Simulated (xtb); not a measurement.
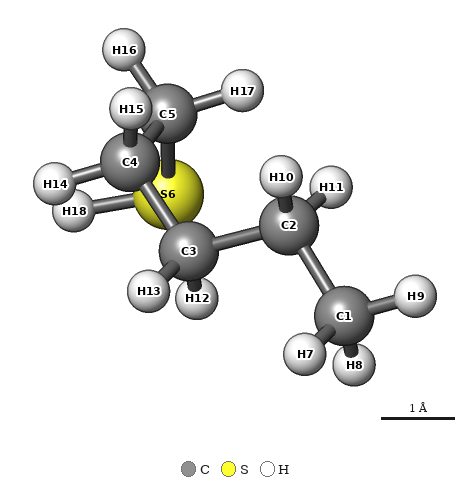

The structure as given in the input (ball-and-stick view, seen at a tilt; atoms are numbered from 1 in the order of the input).

Frequency calculation of C5H12S (part 1 of 2)

The run: frequency calculation of C5H12S (1-pentanethiol). Method and program: GFN1-xTB (xtb 6.7.1 later snapshot).

The geometry was optimised with GFN1-xTB.

**The input (input.xyz)**
```
18

C     -0.99184     2.38376     0.02035
C     -0.96234     0.87141     0.23608
C      0.47175     0.36584     0.42365
C      0.54027    -1.14321     0.68422
C      0.23178    -1.98092    -0.55716
S      1.35003    -1.63888    -1.94653
H     -0.56373     2.90189     0.87980
H     -0.41785     2.65403    -0.86713
H     -2.01891     2.72490    -0.11382
H     -1.55819     0.61830     1.11998
H     -1.42205     0.37786    -0.62627
H      1.06208     0.59550    -0.47097
H      0.92878     0.89091     1.26880
H      1.54601    -1.39401     1.03770
H     -0.16644    -1.41503     1.47648
H      0.27081    -3.04263    -0.30057
H     -0.76916    -1.76097    -0.93280
H      2.46902    -2.00874    -1.33181
```

**File xcontrol**
```
$symmetry
   desy=0.01
$end
```

Machine: 1 thread of Arm Neoverse V1, 24 GiB of memory available, shared host.

Run as:
```bash
xtb input.xyz --hess --gfn 1 -I xcontrol > out.txt 2> xtb.err
```

**Output**
```
* xtb version 6.7.1
   ID    Z sym.   atoms
    1    6 C      1-5
    2   16 S      6
    3    1 H      7-18

           -------------------------------------------------
          |                Calculation Setup                |
           -------------------------------------------------

          program call               : xtb input.xyz --hess --gfn 1 -I xcontrol
          coordinate file            : input.xyz
          omp threads                :                     1

           -------------------------------------------------
          |                 G F N 1 - x T B                 |
           -------------------------------------------------

      * Hamiltonian:
        H0-scaling (s, p, d)           1.850000    2.250000    2.000000
        zeta-weighting                 0.000000
      * Dispersion:
        s8                             2.400000
        a1                             0.630000
        a2                             5.000000
        s9                             0.000000
      * Repulsion:
        kExp                           1.500000
        rExp                           1.000000
      * Coulomb:
        alpha                          2.000000
        third order                    atomic
        anisotropic                    false
      * Halogen bond correction:
        rad-scale                      1.300000
        damping                        0.440000

          ...................................................
          :                      SETUP                      :
          :.................................................:
          :  # basis functions                  54          :
          :  # atomic orbitals                  53          :
          :  # shells                           37          :
          :  # electrons                        38          :
          :  # halogen bonds                     0          :
          :  max. iterations                   250          :
          :  Hamiltonian                  GFN1-xTB          :
          :  restarted?                      false          :
          :  GBSA solvation                  false          :
          :  PC potential                    false          :
          :  electronic temp.          300.0000000     K    :
          :  accuracy                    1.0000000          :
          :  -> integral cutoff          0.2500000E+02      :
          :  -> integral neglect         0.1000000E-07      :
          :  -> SCF convergence          0.1000000E-05 Eh   :
          :  -> wf. convergence          0.2000000E-04 e    :
          :  Broyden damping             0.4000000          :
          :  net charge                          0          :
          :  unpaired electrons                  0          :
          ...................................................

 iter      E             dE          RMSdq      gap      omega  full diag
   1    -20.9640876 -0.209641E+02  0.737E+00    5.96       0.0  T
   2    -20.9889043 -0.248167E-01  0.450E+00    5.95       1.0  T
   3    -20.9896392 -0.734849E-03  0.448E-01    6.01       1.0  T
   4    -20.9908311 -0.119196E-02  0.255E-02    6.00       1.0  T
   5    -20.9908378 -0.661862E-05  0.839E-03    5.99       2.8  T
   6    -20.9908383 -0.513115E-06  0.171E-03    5.99      13.8  T
   7    -20.9908383 -0.239350E-07  0.539E-04    5.99      43.7  T
   8    -20.9908383 -0.224031E-08  0.125E-04    5.99     188.5  T
   9    -20.9908383 -0.709086E-10  0.278E-05    5.99     849.1  T

   *** convergence criteria satisfied after 9 iterations ***

         #    Occupation            Energy/Eh            Energy/eV
      -------------------------------------------------------------
         1        2.0000           -0.8514839             -23.1701
       ...           ...                  ...                  ...
        13        2.0000           -0.4945534             -13.4575
        14        2.0000           -0.4906821             -13.3521
        15        2.0000           -0.4771759             -12.9846
        16        2.0000           -0.4685239             -12.7492
        17        2.0000           -0.4630730             -12.6009
        18        2.0000           -0.4620475             -12.5730
        19        2.0000           -0.3951551             -10.7527 (HOMO)
        20                         -0.1748756              -4.7586 (LUMO)
        21                         -0.1305528              -3.5525
        22                         -0.1272681              -3.4631
        23                         -0.1167032              -3.1757
        24                         -0.1076706              -2.9299
       ...                                ...                  ...
        53                          0.5058753              13.7656
      -------------------------------------------------------------
                  HL-Gap            0.2202795 Eh            5.9941 eV
             Fermi-level           -0.2850154 Eh           -7.7557 eV

 SCC (total)                   0 d,  0 h,  0 min,  0.015 sec
 SCC setup                      ...        0 min,  0.000 sec (  1.030%)
 Dispersion                     ...        0 min,  0.000 sec (  0.336%)
 classical contributions        ...        0 min,  0.000 sec (  0.104%)
 integral evaluation            ...        0 min,  0.003 sec ( 22.386%)
 iterations                     ...        0 min,  0.004 sec ( 29.453%)
 molecular gradient             ...        0 min,  0.007 sec ( 45.299%)
 printout                       ...        0 min,  0.000 sec (  1.303%)

         :::::::::::::::::::::::::::::::::::::::::::::::::::::
         ::                     SUMMARY                     ::
         :::::::::::::::::::::::::::::::::::::::::::::::::::::
         :: total energy             -20.753604974197 Eh    ::
         :: gradient norm              0.000044201089 Eh/a0 ::
         :: HOMO-LUMO gap              5.994111036007 eV    ::
         ::.................................................::
         :: SCC energy               -20.990838293181 Eh    ::
         :: -> electrostatic           0.004851303821 Eh    ::
         :: repulsion energy           0.244437237373 Eh    ::
         :: dispersion energy         -0.007203918389 Eh    ::
         :: halogen bond corr.         0.000000000000 Eh    ::
         :: add. restraining           0.000000000000 Eh    ::
         :: total charge               0.000000000000 e     ::
         :::::::::::::::::::::::::::::::::::::::::::::::::::::

           -------------------------------------------------
          |                Numerical Hessian                |
           -------------------------------------------------
step length          :   0.00500
SCC accuracy         :   0.30000
Hessian scale factor :   1.00000
frozen atoms in %    :   0.00000    0
RMS gradient         :   0.00004
estimated CPU  time      0.02 min

writing file <hessian>, containing the non-mass-weighted Hessian matrix in atomic units (Eₕ/Bohr²).

 projected vibrational frequencies (cm⁻¹)
eigval :       -0.00    -0.00    -0.00    -0.00     0.00     0.00
eigval :       51.00    63.06   152.85   198.93   215.22   226.41
eigval :      280.01   374.29   471.26   699.52   745.17   795.31
eigval :      832.04   870.47   926.33   957.33  1011.70  1065.81
eigval :     1078.51  1102.12  1120.87  1169.76  1211.15  1251.95
eigval :     1276.62  1281.51  1307.39  1345.60  1370.29  1396.34
eigval :     1453.43  1463.17  1468.45  1475.61  1480.84  1486.92
eigval :     2619.90  2995.93  2999.52  3005.51  3018.55  3020.98
eigval :     3021.24  3030.26  3031.83  3055.92  3072.69  3075.72
           -------------------------------------------------
          |                Property Printout                |
           -------------------------------------------------

    * Orbital Energies and Occupations

         #    Occupation            Energy/Eh            Energy/eV
      -------------------------------------------------------------
         1        2.0000           -0.8514838             -23.1701
       ...           ...                  ...                  ...
         7        2.0000           -0.5631028             -15.3228
         8        2.0000           -0.5549474             -15.1009
         9        2.0000           -0.5409753             -14.7207
        10        2.0000           -0.5294294             -14.4065
        11        2.0000           -0.5215756             -14.1928
        12        2.0000           -0.5049510             -13.7404
        13        2.0000           -0.4945531             -13.4575
        14        2.0000           -0.4906819             -13.3521
        15        2.0000           -0.4771757             -12.9846
        16        2.0000           -0.4685236             -12.7492
        17        2.0000           -0.4630726             -12.6008
        18        2.0000           -0.4620471             -12.5729
        19        2.0000           -0.3951550             -10.7527 (HOMO)
        20                         -0.1748753              -4.7586 (LUMO)
        21                         -0.1305527              -3.5525
        22                         -0.1272680              -3.4631
        23                         -0.1167031              -3.1757
        24                         -0.1076704              -2.9299
        25                         -0.0929933              -2.5305
        26                         -0.0875107              -2.3813
        27                         -0.0797080              -2.1690
        28                         -0.0706981              -1.9238
        29                         -0.0587131              -1.5977
        30                         -0.0485064              -1.3199
       ...                                ...                  ...
        53                          0.5058755              13.7656
      -------------------------------------------------------------
                  HL-Gap            0.2202796 Eh            5.9941 eV
             Fermi-level           -0.2850152 Eh           -7.7557 eV

  Mulliken/CM5 charges         n(s)   n(p)   n(d)
     1     -0.08430 -0.23584   1.007  3.078  0.000
     2     -0.04046 -0.15314   1.028  3.013  0.000
     3     -0.04869 -0.15863   1.032  3.017  0.000
     4     -0.05167 -0.16055   1.034  3.018  0.000
     5      0.01529 -0.07925   1.035  2.950  0.000
     6     -0.18549 -0.27875   1.916  4.275 -0.006
     7      0.02648  0.07822   0.974  0.000  0.000
     8      0.02855  0.08034   0.971  0.000  0.000
     9      0.02814  0.07937   0.972  0.000  0.000
    10      0.01998  0.07475   0.980  0.000  0.000
    11      0.02335  0.07882   0.977  0.000  0.000
    12      0.02165  0.07945   0.978  0.000  0.000
    13      0.02274  0.07784   0.977  0.000  0.000
    14      0.02248  0.07780   0.978  0.000  0.000
    15      0.02646  0.08141   0.974  0.000  0.000
    16      0.02127  0.07680   0.979  0.000  0.000
    17      0.03162  0.08911   0.968  0.000  0.000
    18      0.12260  0.19226   0.877  0.000  0.000

Wiberg/Mayer (AO) data.
largest (>0.10) Wiberg bond orders for each atom

 ---------------------------------------------------------------------------
     #   Z sym  total        # sym  WBO       # sym  WBO       # sym  WBO
 ---------------------------------------------------------------------------
     1   6      3.997 --     2      1.017     8      0.988     7      0.988
                             9      0.987
     2   6      3.998 --     1      1.017     3      1.007    10      0.980
                            11      0.978
     3   6      3.997 --     2      1.007     4      1.005    13      0.979
                            12      0.974
     4   6      3.997 --     5      1.011     3      1.005    14      0.979
                            15      0.974
     5   6      3.984 --     4      1.011     6      0.987    16      0.985
                            17      0.981
     6  16      2.047 --     5      0.987    18      0.977
     7   1      1.005 --     1      0.988
     8   1      1.004 --     1      0.988
     9   1      1.005 --     1      0.987
    10   1      1.006 --     2      0.980
    11   1      1.007 --     2      0.978
    12   1      1.026 --     3      0.974
    13   1      1.006 --     3      0.979
    14   1      1.010 --     4      0.979
    15   1      1.006 --     4      0.974
    16   1      1.014 --     5      0.985
    17   1      1.012 --     5      0.981
    18   1      0.993 --     6      0.977
```
